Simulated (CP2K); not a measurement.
**CH7NOSi (SMILES CO[SiH2]N) at GFN2-xTB**

What is the energy change on altering one bond length of CH7NOSi at GFN2-xTB? 

The calculation is run with CP2K 2026.2.

6 further runs of the same task are left out: 1 that didn't finish, 5 set aside as unsound or not needed.

## Step 1: The molecule

CH7NOSi: 11 atoms, total charge 0, spin state singlet. As SMILES, `CO[SiH2]N`. The coordinates come from a PBE0-D4/def2-TZVP relaxation. This is one conformer, not always the lowest.

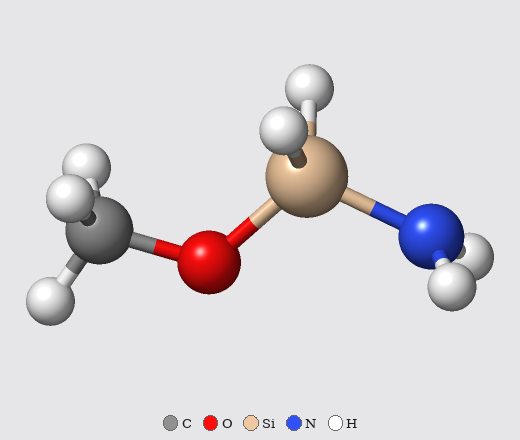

The structure, seen from a chosen angle (carbon grey, oxygen red, silicon light orange, nitrogen blue, hydrogen white).

## Step 2: The energy at GFN2-xTB

File molecule.xyz:

```xyz
11

C     -0.655300     1.711900     0.500200
O     -0.610600     0.508700    -0.227100
Si     0.533800    -0.642700     0.054300
N      0.344700    -2.006900    -0.943700
H      0.258400     2.302900     0.362300
H     -1.501500     2.301200     0.142400
H     -0.790700     1.531800     1.573800
H      0.421900    -1.079900     1.472300
H      1.874600    -0.055000    -0.212100
H     -0.403400    -2.661100    -0.783300
H      0.593600    -1.968000    -1.918400
```

File molecule.inp:

```
&GLOBAL
   PROJECT molecule
   RUN_TYPE ENERGY
   PRINT_LEVEL MEDIUM
&END

&FORCE_EVAL
   METHOD QS
   &DFT
      CHARGE 0
      MULTIPLICITY 1
      &QS
         METHOD XTB
         EPS_DEFAULT 1.0E-10
         &XTB
            GFN_TYPE TBLITE
            &TBLITE
               METHOD GFN2
            &END
            CHECK_ATOMIC_CHARGES F
         &END
      &END
      &POISSON
         PERIODIC NONE
         POISSON_SOLVER ANALYTIC
      &END
      ! self-consistent field
      &SCF
         SCF_GUESS ATOMIC
         EPS_SCF 1.0E-06
         MAX_SCF 150
         ADDED_MOS 2
         &DIAGONALIZATION
            ALGORITHM STANDARD
         &END
         &MIXING
            METHOD DIRECT_P_MIXING
            ALPHA 0.4
         &END
         &SMEAR ON
            METHOD FERMI_DIRAC
            ELECTRONIC_TEMPERATURE [K] 300
         &END
      &END
      &PRINT
         &MOMENTS
            PERIODIC F
            REFERENCE COM
            MAX_MOMENT 1
         &END
         &MO ON
            ENERGIES T
            OCCUPATION_NUMBERS T
            NDIGITS 6
            &EACH
               QS_SCF 0
            &END
            ADD_LAST NUMERIC
         &END
         &HIRSHFELD OFF
         &END
      &END
   &END
   ! structure
   &SUBSYS
      &CELL
         ABC [angstrom] 19.4 21 19.5
         PERIODIC NONE
      &END
      &TOPOLOGY
         COORD_FILE_NAME molecule.xyz
         COORD_FILE_FORMAT XYZ
         &CENTER_COORDINATES
         &END
      &END
   &END
&END
```

On the command line:

```sh
$ OMP_NUM_THREADS=1 cp2k.psmp -i molecule.inp > molecule.out 2>&1
```

What it wrote:

```text
CP2K| version string:                                       CP2K version 2026.2
[...]
 GLOBAL| Method name                                                        CP2K
[...]
 GLOBAL| Run type                                                         ENERGY
[...]
                             - Atoms:                                         11
[...]
                             - Spherical basis functions:                     28
[...]
 Number of electrons:                                                         26
[...]
  *** SCF run converged in    17 steps ***
[...]
  Fermi energy:                                                -0.18860590702829
[...]
 TB_DIPOLE| Moment [Debye]          0.27121540      -0.09513622       0.19022949
 TB_DIPOLE| Derivative [a.u.]       0.00000000       0.00000000       0.00000000
[...]
 ENERGY| Total FORCE_EVAL ( QS ) energy [hartree]            -14.482969194216922
[...]
```

Run time: 0.3 s. Hardware: 1 thread of Arm Neoverse V1, shared host.

## Step 3: The distorted shape, same level

File molecule.xyz:

```xyz
11

C     -0.779751     1.692450     0.987555
O     -0.735051     0.489250     0.260255
Si     0.409349    -0.662150     0.541655
N      0.220249    -2.026350    -0.456345
H      0.133949     2.283450     0.849655
H     -1.625951     2.281750     0.629755
H     -0.915151     1.512350     2.061155
H      0.297449    -1.099350     1.959655
H      1.750149    -0.074450     0.275255
H     -0.527851    -2.680550    -0.295945
H      0.593600    -1.968000    -1.918400
```

File gas.inp:

```
&GLOBAL
 PROJECT gas
 RUN_TYPE ENERGY
 PRINT_LEVEL MEDIUM
&END GLOBAL
&FORCE_EVAL
 METHOD QS
 &DFT
  CHARGE 0
  MULTIPLICITY 1
  &QS
   METHOD XTB
   EPS_DEFAULT 1.0E-10
   &XTB
    GFN_TYPE TBLITE
    &TBLITE
     METHOD GFN2
    &END TBLITE
    CHECK_ATOMIC_CHARGES F
   &END XTB
  &END QS
  &POISSON
   PERIODIC NONE
   POISSON_SOLVER ANALYTIC
  &END POISSON
  &SCF
   SCF_GUESS ATOMIC
   EPS_SCF 1.0E-06
   MAX_SCF 150
   ADDED_MOS 2
   &DIAGONALIZATION
    ALGORITHM STANDARD
   &END DIAGONALIZATION
   &MIXING
    METHOD DIRECT_P_MIXING
    ALPHA 0.4
   &END MIXING
   &SMEAR ON
    METHOD FERMI_DIRAC
    ELECTRONIC_TEMPERATURE [K] 300
   &END SMEAR
  &END SCF
  &PRINT
   &MOMENTS
    PERIODIC F
    REFERENCE COM
    MAX_MOMENT 1
   &END MOMENTS
   &MO ON
    ENERGIES T
    OCCUPATION_NUMBERS T
    NDIGITS 6
    &EACH
     QS_SCF 0
    &END EACH
    ADD_LAST NUMERIC
   &END MO
   &HIRSHFELD OFF
   &END HIRSHFELD
  &END PRINT
 &END DFT
 &SUBSYS
  &CELL
   ABC [angstrom] 19.4 21 20
   PERIODIC NONE
  &END CELL
  &TOPOLOGY
   COORD_FILE_NAME molecule.xyz
   COORD_FILE_FORMAT XYZ
   &CENTER_COORDINATES
   &END CENTER_COORDINATES
  &END TOPOLOGY
 &END SUBSYS
&END FORCE_EVAL
```

On the command line:

```sh
$ OMP_NUM_THREADS=1 cp2k.psmp -i gas.inp -o gas.out
```

What it wrote:

```text
CP2K| version string:                                       CP2K version 2026.2
[...]
 GLOBAL| Method name                                                        CP2K
[...]
 GLOBAL| Run type                                                         ENERGY
[...]
                             - Atoms:                                         11
[...]
                             - Spherical basis functions:                     28
[...]
 Number of electrons:                                                         26
[...]
  *** SCF run converged in    19 steps ***
[...]
  Fermi energy:                                                -0.28687018226679
[...]
 TB_DIPOLE| Moment [Debye]          0.27111714      -0.32971858       0.14203288
 TB_DIPOLE| Derivative [a.u.]       0.00000000       0.00000000       0.00000000
[...]
 ENERGY| Total FORCE_EVAL ( QS ) energy [hartree]            -14.409909194724973
[...]
```

Run time: 0.3 s. Hardware: 1 thread of Arm Neoverse V1, shared host.

## Step 4: Summary of results

At GFN2-xTB:

```
                                                          quantity          value
                                         first shape: total energy   -14.48297 Eh
            first shape: dipole moment (from atomic charges alone)         0.34 D
                                          first shape: HOMO energy      -10.46 eV
                                          first shape: LUMO energy       -4.24 eV
                                        first shape: HOMO–LUMO gap        6.23 eV
                                    first shape: dispersion energy  -13.83 kJ/mol
                                     distorted shape: total energy   -14.40991 Eh
        distorted shape: dipole moment (from atomic charges alone)         0.45 D
                                      distorted shape: HOMO energy      -10.36 eV
                                      distorted shape: LUMO energy       -6.91 eV
                                    distorted shape: HOMO–LUMO gap        3.45 eV
                                distorted shape: dispersion energy  -14.35 kJ/mol
energy change with the N4–H11 bond stretched from 1.007 to 1.510 Å       1.988 eV
```

**Reading.** One bond (distorted shape) is far stretched, which a spin-restricted single reference describes badly. With the N4–H11 bond stretched from 1.007 to 1.510 Å the energy rises by 1.99 eV (192 kJ/mol). The first shape isn't relaxed at this level, so the change isn't measured from a minimum. A restricted reference can't describe the breaking bond well at this length. The dipole (first shape) comes from point charges on the atoms alone, without atomic dipoles, so it is partial. The dipole (distorted shape) comes from point charges on the atoms alone, without atomic dipoles, so it is partial.
